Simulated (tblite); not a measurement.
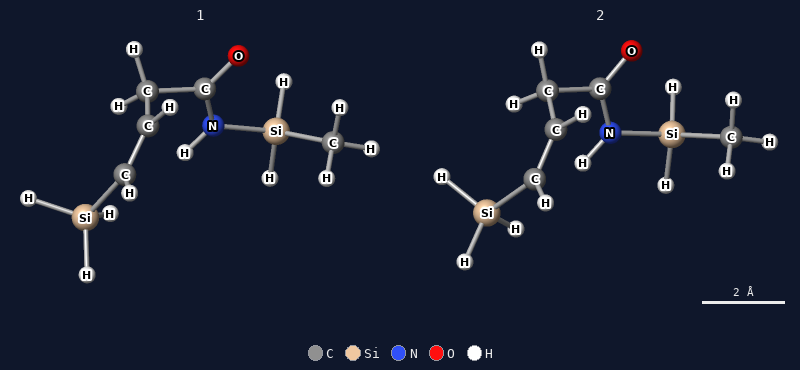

Two geometries of C5H13NOSi2, drawn at one scale. One is the start of a relaxation, the other its converged end. Style: ball-and-stick. Shown at a tilt.

Theory: GFN2-xTB geometry optimisation, gas phase (tblite 0.8.0). 

Which geometry has the lower energy?

Structure 2 is the relaxed one. The largest move after the best rigid fit is that of an H atom, 0.80 Å. Largest moves by element: H 0.80 Å, O 0.55 Å, C 0.30 Å, N 0.22 Å, Si 0.22 Å. Among the contacts that change: C–Si 1.831 → 1.894 Å, H–Si 1.493 → 1.459 Å, C–O 1.237 → 1.213 Å, C–H 1.109 → 1.091 Å. Among the angles between lasting bonds that change: Si–N–H 115.1° → 124.3°, N–C–O 125.9° → 120.9°, C–N–H 122.7° → 117.7°. Among other motions, groups turn about C–Si by about 35°, C–C by about 20°. After 163 geometry steps the energy has fallen by 0.305 eV. Cost: 1.6 s on 1 thread of Arm Neoverse V1 (shared host).
